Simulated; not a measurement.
# Changed inputs in constrained RPA: PtCl2 (1T sheet)

Wanted: the sensitivity and cost of U and J for PtCl2 (1T sheet).

Program: an electronic-structure code. Level of theory: constrained RPA on LDA, plane waves, PAW. Results are calculated unless marked as measured.

### 1. Starting point

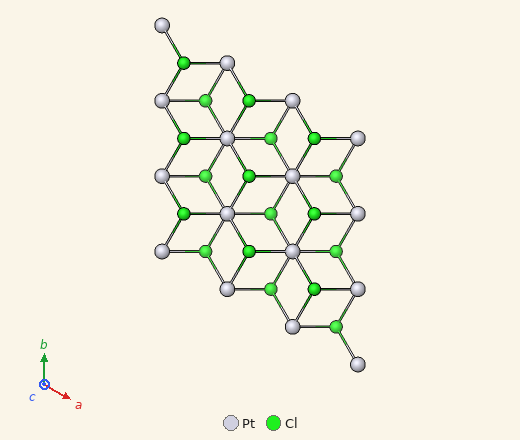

Start, viewed from above; platinum light grey, chlorine green. 3×3×1 cells are drawn. Some periodic images of atoms are drawn too.

The cell holds 3 atoms: 1 Pt and 2 Cl. Cell: a = 3.621 Å, b = 3.621 Å, c = 30.182 Å, α = 90.0°, β = 90.0°, γ = 120.0°. Vacuum lies along c.

As a file:

```cif
data_structure
_symmetry_space_group_name_H-M 'P 1'
_symmetry_Int_Tables_number 1
_cell_length_a 3.6215
_cell_length_b 3.6215
_cell_length_c 30.1824
_cell_angle_alpha 90.000
_cell_angle_beta 90.000
_cell_angle_gamma 120.000
_cell_volume 342.81
loop_
_atom_site_label
_atom_site_type_symbol
_atom_site_fract_x
_atom_site_fract_y
_atom_site_fract_z
_atom_site_occupancy
Pt1 Pt 0.00000 0.00000 0.31792 1
Cl2 Cl 0.33333 0.66667 0.36080 1
Cl3 Cl 0.66667 0.33333 0.27504 1
```

The structure was relaxed with LDA. The structure was generated from a model, not taken from a measurement. The runs that relaxed it are not among those shown. The program's search for lower electronic states was switched off, so nothing shows that the state found is the lowest. Spin-orbit coupling is left out unless a step names it. The default PAW set here is soft_2. Its files were made with PBE. The Coulomb interaction is cut off across the vacuum.

### 2. Base: Pt eg, bands v1 to c1, 6×6×1 mesh, medium accuracy

Constrained RPA screens the interaction with every transition except those inside the target bands, which a later many-body model would treat itself.

input.yaml reads:

```yaml
crystal:
  lattice:
    - [2.56076915, 0.0, -2.56076915]
    - [-2.56076915, 2.56076915, 0.0]
    - [17.42582784, 17.42582784, 17.42582784]
  atoms:
    - { symbol: Pt, position: [0.0, 0.0, 0.3179203343] }
    - { symbol: Cl, position: [0.3333333333, 0.6666666667, 0.3608011477] }
    - { symbol: Cl, position: [0.6666666667, 0.3333333333, 0.2750395209] }
  periodic: [true, true, false]
kpoints:
  mp_grid: { grid: [6, 6, 1] }
hamiltonian:
  xc: lda
scf:
  occupations: { method: gaussian, width: 0.08 }
  n_extra_bands: 19
  max_iter: 150
  lower_state_search: "off"
output:
  crpa:
    kmesh: [6, 6, 1]
    target_bands: [v1, c1]
    projections: [{ species: Pt, l: d, shell: 5, orbitals: [dz2, dx2-y2] }]
  local_orbitals:
    kmesh: [12, 12, 1]
    orbitals: [{ species: Pt, l: d, shell: 5, orbitals: [dz2, dx2-y2] }]
    window: { bands: [v1, c1] }
    seedname: lo
```

Command:

```bash
dft run input.yaml --threads 8 --pin off --max-ram 14745MiB --backend cpu --events-out ev --progress --plain --runs-dir out
```

Numbers of over 12 decimals in the logs are rounded to 6 here.

The program printed:

```text
scf.n_extra_bands = 19 over 16 filled bands (N_el = 32.0): the run solves 35 bands
Engine: dft, x86_64-unknown-linux-gnu
Pseudopotentials: kind: paw
Pseudopotential: Pt, paw, valence charge 18, recommended cutoff 420 eV (normal), Pt.paw
Pseudopotential: Cl, paw, valence charge 7, recommended cutoff 420 eV (normal), Cl.paw
Functional definition: SPW92
  exchange = slater_x
  correlation = pw_c
Crystal: 3 atoms, lattice volume = 342.812 Å³
Basis set: ecut = 420 eV, 6617 PW (Γ)
Bands: 35, of which v1, the nominal top of the filled ones, is band 16 counted from 1 (15 counted from 0)
Symmetry: 12 space group operations
Space group: P-3m1 (ITA 164), of the structure as read, at distance tolerance 7.0e-5 Å
k-points: 7 of 36
Non-local potential: Pt, projectors of the file, l = 0: 3, l = 1: 2, l = 2: 2, l = 3: 1
Non-local potential: Cl, projectors of the file, l = 0: 2, l = 1: 2, l = 2: 2
PAW form: soft (Blöchl's): semilocal exchange-correlation on the pseudo side does not see the compensation charge
PAW frozen core: Pt, regenerated for the run's functional, and the local potential with it (the file was generated under x = pbe(κ = 0.804, μ = 0.219515), c = pbe(β = 0.066725))
PAW frozen core: Cl, regenerated for the run's functional, and the local potential with it (the file was generated under x = pbe(κ = 0.804, μ = 0.219515), c = pbe(β = 0.066725))
PAW one-centre angular grid: Pt, 590 points (default); XC on 64 Gauss nodes
PAW one-centre angular grid: Cl, 110 points (default); XC on 64 Gauss nodes
Initial density: superposition of atomic densities (neutral atoms: chi_scale 0, normalization atom), corrected by the library's trained network
Initial wavefunctions: pseudopotential atomic-orbital guess
Functional: x = slater, c = lda
SCF iter   1: F=—  HF=-14332.852769 eV  |F-HF|=—  |Δ(HF+E_count)|=         —  Δρ=4.13e-3  dr2=4.57e-2  ethr=1.77e-3  ⟨swp⟩=10.6  Hψ=1821  notcnv=0  defer=57
preconditioner: auto → LDOS  [insulator: Δε(μ)=0.229 eV  Ē_g=14.219 eV  σ=0.080 eV  W_gap=0.68  n_scr=16 (ndim 8)  ℏωp=9.8 eV  f_vac=0.798  D(μ)=5.44/eV (n_scr^D=16)  ε∞_Penn≈1.5  β→1.0]
SCF iter   2: F=—  HF=-14332.840943 eV  |F-HF|=—  |Δ(HF+E_count)|=   1.18e-2  Δρ=1.22e-3  dr2=1.07e-2  ethr=1.43e-4  ⟨swp⟩=3.9  Hψ=541  notcnv=0  defer=83
SCF iter   3: F=—  HF=-14332.840208 eV  |F-HF|=—  |Δ(HF+E_count)|=   7.35e-4  Δρ=1.10e-3  dr2=4.77e-3  ethr=3.34e-5  ⟨swp⟩=2.9  Hψ=328  notcnv=0  defer=83
SCF iter   4: F=—  HF=-14332.839234 eV  |F-HF|=—  |Δ(HF+E_count)|=   9.73e-4  Δρ=5.44e-4  dr2=1.95e-3  ethr=1.49e-5  ⟨swp⟩=3.3  Hψ=306  notcnv=0  defer=83
SCF iter   5: F=—  HF=-14332.839114 eV  |F-HF|=—  |Δ(HF+E_count)|=   1.20e-4  Δρ=3.71e-4  dr2=6.93e-4  ethr=6.10e-6  ⟨swp⟩=2.1  Hψ=271  notcnv=0  defer=83
[...]
SCF iter   9: F=-14332.839153 eV  HF=-14332.839153 eV  |F-HF|=7.26e-9  |Δ(HF+E_count)|=   4.83e-8  Δρ=2.02e-6  dr2=9.70e-9  ethr=3.13e-10  ⟨swp⟩=19.4  Hψ=2125  notcnv=0
SCF 1 converged in 9 iterations: F = -14332.839153 eV  dr2 = 9.70e-9
[...]
NSCF: frozen V_eff on 22 k-points
NSCF: frozen V_eff on 7 k-points
[...]
cRPA screening: q 1/36
cRPA screening: q 2/36
cRPA screening: q 8/36 (q-point 3)
cRPA screening: q 14/36 (q-point 4)
cRPA screening: q 17/36 (q-point 8)
cRPA screening: q 23/36 (q-point 9)
cRPA screening: q 35/36 (q-point 15)
SCF converged after 9 iterations
Free energy (F): -14332.839153 eV
Harris-Foulkes:  -14332.839153 eV  (|F-HF|=7.26e-9)
Internal energy: -14332.821458 eV  (E = F + TS)
E sigma→0 (E₀):  -14332.830306 eV
Entropy (-TS):   -0.017695 eV (-5.898 meV/atom)
Fermi energy:    -5.323759 eV
--- Per-component energies (eV) ---
  E_band       = -831.735103
  E_kinetic    = 960.422729
  E_local      = -54968.455093  (includes V_loc(G=0)·N_el)
  E_nonlocal   = 270.475247
  E_hartree    = 26869.896633
  E_xc         = -469.785581
  E_vxc        = -542.463700  (∫ρ·V_xc dr)
  E_paw        = -10428.531248  (= ΣΔE_a)
  E_vpaw       = -291.500094  (= ΣTr[D̂ρ^β])
  E_aug_tail   = 0.000392  (compensation charges beyond the density's cutoff)
  E_ewald      = 23432.310610
  E_core_change = 0.844853  (= ΣΔE_core)
  E_smearing   = -0.017695  (= −TS)
  E_closure    = -0.000000  (closes the sum)
  Σ components = -14332.839153   (vs F -14332.839153, Δ=0.00e0)
--- Band table (eV; the first three rows and the last of 7) ---
  k-point 0: bands = [... 12 lower, -8.3865, -8.3865, -7.4317, -4.9223, -4.9223, -2.7764, -1.1643, -0.4129, ... 15 higher]
  k-point 1: bands = [... 12 lower, -8.1621, -7.7470, -7.0950, -5.5066, -5.0915, -1.9588, -0.3736, 0.0808, ... 15 higher]
  k-point 2: bands = [... 12 lower, -8.2140, -7.5451, -7.2033, -5.4279, -5.1044, -1.5211, -0.2346, 0.9938, ... 15 higher]
  k-point 6: bands = [... 12 lower, -8.0074, -7.2835, -7.2835, -5.3546, -5.3546, -1.0071, 1.9199, 1.9199, ... 15 higher]
  the weakly bound empty levels are not read free of the cell's end (no_gap_told)
--- cRPA (band scheme, projected local orbitals): target bands 16..17 (1-based), 2 Wannier function(s), 6×6×1 mesh, 34 bands' worth read of 39 solved, ecut_chi 136.0 eV, v(q+G=0) probe_charge, pair densities all_electron ---
  bands read: the sum over 34 bands ends inside a degenerate multiplet in 2 slots, whose members it reads at an even weight; the widest, k=14: bands 34 to 35 (counted from 1) at 1/2 each
  χ-basis size per q: N_G = 1212..1262
  window electrons = 2.0000, filled by tetrahedron_uncorrected; constrained ε̄⁻¹(q = 0, 0) head = 0.664147; min gauge Gram eig = 0.4277
  Kanamori averages over each shell's own Wannier functions (sites counted from 0, functions from 1):
    Site 0, 5D, 2 of 5 d orbitals (Wannier functions 1, 2; wannier90's mr 1, 4):
      screened: U = 2.9143 eV, U' = 2.4164 eV, J = 0.2490 eV
      screened, to within: U = 8.6e-3 eV, U' = 8.6e-3 eV, J = 3.5e-4 eV
      bare: V = 9.2199 eV, V' = 8.3083 eV, J = 0.4558 eV
  Hermiticity witness max|P − P†| over intra, direct and exchange elements: 4.44e-15 eV (screened), 3.15e-17 eV (bare)
  Reality witness max|Im| over intra, direct and exchange elements: 1.88e-16 eV (screened), 5.51e-17 eV (bare)
```

The job ended after 35 s (8 threads of Intel Xeon Platinum 8559C (Emerald Rapids), shared host; peak memory 2.7 GiB).

In the SCF lines HF is the Harris–Foulkes energy and dr2 the Hartree energy of the density residual, in eV; the loop may stop once dr2 is under the threshold and the program's other checks hold. Hψ counts applications of the Hamiltonian.

This step gave:

```
U                                                 : 2.914 eV
U prime (inter-orbital)                           : 2.416 eV
J                                                 : 0.2490 eV
bare V                                            : 9.220 eV
bare J                                            : 0.4558 eV
stated bound on U                                 : 0.008548 eV
U over bare V                                     : 0.3161
electrons in the window                           : 2.000
head of the constrained inverse dielectric matrix : 0.6641
least eigenvalue of the projection's overlap      : 0.4277
target functions                                  : 2
bands in the sums                                 : 34
r.m.s. miss of the model bands                    : 1.08e-4 eV
width of the target bands                         : 0.7115 eV
weight of the projected orbitals in the window    : 0.5297
```

On the Pt eg shell, screening brings the on-site interaction from 9.2 eV down to U = 2.91 eV.

### 3. Changed: 9×9×1 mesh

input.yaml, as its differences from that of step 2:

```diff
@@ -21,9 +21,4 @@
   crpa:
-    kmesh: [6, 6, 1]
+    kmesh: [9, 9, 1]
     target_bands: [v1, c1]
     projections: [{ species: Pt, l: d, shell: 5, orbitals: [dz2, dx2-y2] }]
-  local_orbitals:
-    kmesh: [12, 12, 1]
-    orbitals: [{ species: Pt, l: d, shell: 5, orbitals: [dz2, dx2-y2] }]
-    window: { bands: [v1, c1] }
-    seedname: lo
```

The program printed:

```text
[...]
Crystal: 3 atoms, lattice volume = 342.812 Å³
Basis set: ecut = 420 eV, 6617 PW (Γ)
Bands: 35, of which v1, the nominal top of the filled ones, is band 16 counted from 1 (15 counted from 0)
Symmetry: 12 space group operations
[...]
k-points: 7 of 36
[...]
SCF iter   1: F=—  HF=-14332.852769 eV  |F-HF|=—  |Δ(HF+E_count)|=         —  Δρ=4.13e-3  dr2=4.57e-2  ethr=1.77e-3  ⟨swp⟩=10.6  Hψ=1821  notcnv=0  defer=57
[...]
SCF iter   9: F=-14332.839153 eV  HF=-14332.839153 eV  |F-HF|=7.26e-9  |Δ(HF+E_count)|=   4.83e-8  Δρ=2.02e-6  dr2=9.70e-9  ethr=3.13e-10  ⟨swp⟩=19.4  Hψ=2125  notcnv=0
SCF 1 converged in 9 iterations: F = -14332.839153 eV  dr2 = 9.70e-9
[...]
NSCF: frozen V_eff on 12 k-points
[...]
cRPA screening: q 1/81
cRPA screening: q 2/81
cRPA screening: q 8/81 (q-point 3)
cRPA screening: q 14/81 (q-point 4)
cRPA screening: q 20/81 (q-point 5)
[...]
Internal energy: -14332.821458 eV  (E = F + TS)
E sigma→0 (E₀):  -14332.830306 eV
Entropy (-TS):   -0.017695 eV (-5.898 meV/atom)
Fermi energy:    -5.323759 eV
[...]
--- Band table (eV; the first three rows and the last of 7) ---
  k-point 0: bands = [... 12 lower, -8.3865, -8.3865, -7.4317, -4.9223, -4.9223, -2.7764, -1.1643, -0.4129, ... 15 higher]
  k-point 1: bands = [... 12 lower, -8.1621, -7.7470, -7.0950, -5.5066, -5.0915, -1.9588, -0.3736, 0.0808, ... 15 higher]
  k-point 2: bands = [... 12 lower, -8.2140, -7.5451, -7.2033, -5.4279, -5.1044, -1.5211, -0.2346, 0.9938, ... 15 higher]
  k-point 6: bands = [... 12 lower, -8.0074, -7.2835, -7.2835, -5.3546, -5.3546, -1.0071, 1.9199, 1.9199, ... 15 higher]
  the weakly bound empty levels are not read free of the cell's end (no_gap_told)
[...]
χ-basis size per q: N_G = 1208..1268
[...]
Site 0, 5D, 2 of 5 d orbitals (Wannier functions 1, 2; wannier90's mr 1, 4):
      screened: U = 2.9178 eV, U' = 2.4201 eV, J = 0.2488 eV
      screened, to within: U = 6.7e-3 eV, U' = 6.7e-3 eV, J = 3.2e-4 eV
      bare: V = 9.1977 eV, V' = 8.2864 eV, J = 0.4556 eV
[...]
[key lines of the parts left out:]
SCF converged after 9 iterations
Free energy (F): -14332.839153 eV
```

The job ended after 92 s (8 threads; peak memory 2.9 GiB; 11 min of CPU time).

Numbers from this step:

```
U                                                 : 2.918 eV
U prime (inter-orbital)                           : 2.420 eV
J                                                 : 0.2488 eV
bare V                                            : 9.198 eV
bare J                                            : 0.4556 eV
stated bound on U                                 : 0.006682 eV
U over bare V                                     : 0.3172
electrons in the window                           : 2.000
head of the constrained inverse dielectric matrix : 0.6868
least eigenvalue of the projection's overlap      : 0.4277
target functions                                  : 2
bands in the sums                                 : 34
width of the target bands                         : 0.7115 eV
weight of the projected orbitals in the window    : 0.5297
```

On the Pt eg shell, screening brings the on-site interaction from 9.2 eV down to U = 2.92 eV.

### 4. Changed: 3×3×1 mesh

input.yaml, as its differences from that of step 3:

```diff
@@ -21,3 +21,3 @@
   crpa:
-    kmesh: [9, 9, 1]
+    kmesh: [3, 3, 1]
     target_bands: [v1, c1]
```

The program printed:

```text
[...]
Crystal: 3 atoms, lattice volume = 342.812 Å³
Basis set: ecut = 420 eV, 6617 PW (Γ)
Bands: 35, of which v1, the nominal top of the filled ones, is band 16 counted from 1 (15 counted from 0)
Symmetry: 12 space group operations
[...]
k-points: 7 of 36
[...]
the weakly bound empty levels are not read free of the cell's end (no_gap_told)
[...]
χ-basis size per q: N_G = 1212..1251
[...]
Site 0, 5D, 2 of 5 d orbitals (Wannier functions 1, 2; wannier90's mr 1, 4):
      screened: U = 2.9525 eV, U' = 2.4473 eV, J = 0.2526 eV
      screened, to within: U = 9.0e-3 eV, U' = 9.0e-3 eV, J = 3.8e-4 eV
      bare: V = 9.4273 eV, V' = 8.5104 eV, J = 0.4585 eV
[...]
[key lines of the parts left out:]
SCF converged after 9 iterations
Free energy (F): -14332.839153 eV
Fermi energy:    -5.323759 eV
```

It took 9.5 s on 8 threads; peak memory 2.6 GiB; 62 s of CPU time.

This step gave:

```yaml
u: 2.952 eV
u_prime_inter_orbital: 2.447 eV
j: 0.2526 eV
bare_v: 9.427 eV
bare_j: 0.4585 eV
stated_bound_on_u: 0.008951 eV
u_over_bare_v: 0.3132
electrons_in_the_window: 2.000
head_of_the_constrained_inverse_dielectric_matrix: 0.6292
least_eigenvalue_of_the_projection_s_overlap: 0.4277
target_functions: 2
bands_in_the_sums: 34
width_of_the_target_bands: 0.7115 eV
weight_of_the_projected_orbitals_in_the_window: 0.5297
```

On the Pt eg shell, screening brings the on-site interaction from 9.4 eV down to U = 2.95 eV.

### 5. Changed: sums over states on smooth products

input.yaml, as its differences from that of step 4:

```diff
@@ -21,4 +21,8 @@
   crpa:
-    kmesh: [3, 3, 1]
+    kmesh: [6, 6, 1]
     target_bands: [v1, c1]
     projections: [{ species: Pt, l: d, shell: 5, orbitals: [dz2, dx2-y2] }]
+    accuracy: sum_over_states
+    pair_densities: pseudo
+    n_empty_bands: 32
+    ecut_chi: 136
```

The program printed:

```text
[...]
Crystal: 3 atoms, lattice volume = 342.812 Å³
Basis set: ecut = 420 eV, 6617 PW (Γ)
Bands: 35, of which v1, the nominal top of the filled ones, is band 16 counted from 1 (15 counted from 0)
Symmetry: 12 space group operations
[...]
k-points: 7 of 36
[...]
χ-basis size per q: N_G = 1212..1262
[...]
U and J over all bands: no bound (output.crpa.accuracy: sum_over_states); those below are of the sums over the bands read on the sphere of ecut_chi alone
[...]
Site 0, 5D, 2 of 5 d orbitals (Wannier functions 1, 2; wannier90's mr 1, 4):
      screened: U = 3.1453 eV, U' = 2.5273 eV, J = 0.3090 eV
      bare: V = 9.2199 eV, V' = 8.3083 eV, J = 0.4558 eV
[...]
[key lines of the parts left out:]
SCF converged after 9 iterations
Free energy (F): -14332.839153 eV
Fermi energy:    -5.323759 eV
```

Run time: 4.2 s. Hardware: 8 threads; peak memory 0.88 GiB; 26 s of CPU time.

This variant gives U = 3.15 eV against 2.91 eV. It is a finite sum over empty states with no bound on its error and stays out of the table below.

[end of part 1 of 2]

[Paths, hosts, dates, memory and timing lines, banners, echoed tables and standing remarks are left out of the program output.]

[Logs are printed without paths, hosts, clocks, repeated set-up lines and the standing remarks that a program may print on its own settings, such as how far it seeks lower states.]

[Runs of the session that timed out or met a known fault of the program may be left out.]

[Hosts, paths, dates, database ids (printed as entryN), source tags and the programs' standing remarks are cut or masked in the printed files.]
